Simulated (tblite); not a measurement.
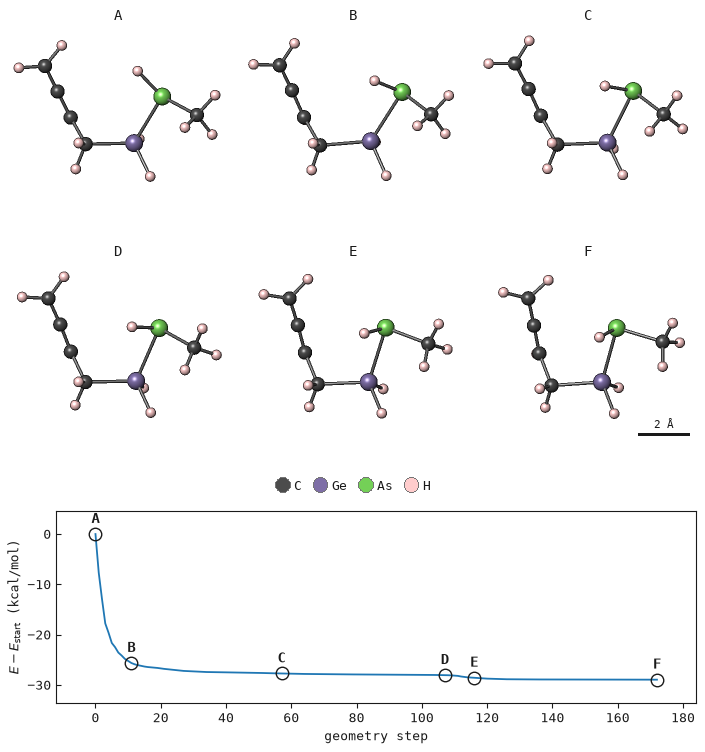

Frames of a relaxation of C$_{5}$H$_{11}$AsGe, marked on the history of the run. The picture is a ball-and-stick view, seen at a tilt.

Computed with GFN2-xTB geometry optimisation, gas phase in tblite. 

Question: What happens along the run?

Answer: After 172 geometry steps the energy has fallen by 28.9 kcal/mol. The largest move after the best rigid fit is that of an H atom, 1.51 Å. By element the largest moves are H 1.51 Å, As 0.68 Å, C 0.54 Å, Ge 0.39 Å. Among the contacts that change: C–Ge 1.933 → 2.005 Å, C–H 1.137 → 1.088 Å, As–H 1.548 → 1.507 Å, Ge–H 1.560 → 1.526 Å. Among the angles between lasting bonds that change: Ge–As–H 113.6° → 90.9°, C–As–H 114.2° → 94.7°, Ge–As–C 107.8° → 95.8°. Among other motions, groups turn about C–C by about 25°, C–Ge by about 20°. The run took 1.4 s on 1 thread of Arm Neoverse V1, on a shared host. From step 0 to 11: an H atom moves most (0.40 Å), energy −25.6 kcal/mol. From step 11 to 57: an H atom moves most (0.36 Å), energy −2.08 kcal/mol. From step 57 to 107: an H atom moves most (0.43 Å), energy −0.33 kcal/mol. From step 107 to 116: an H atom moves most (0.52 Å), energy −0.52 kcal/mol. From step 116 to 172: an H atom moves most (0.32 Å), energy −0.38 kcal/mol.
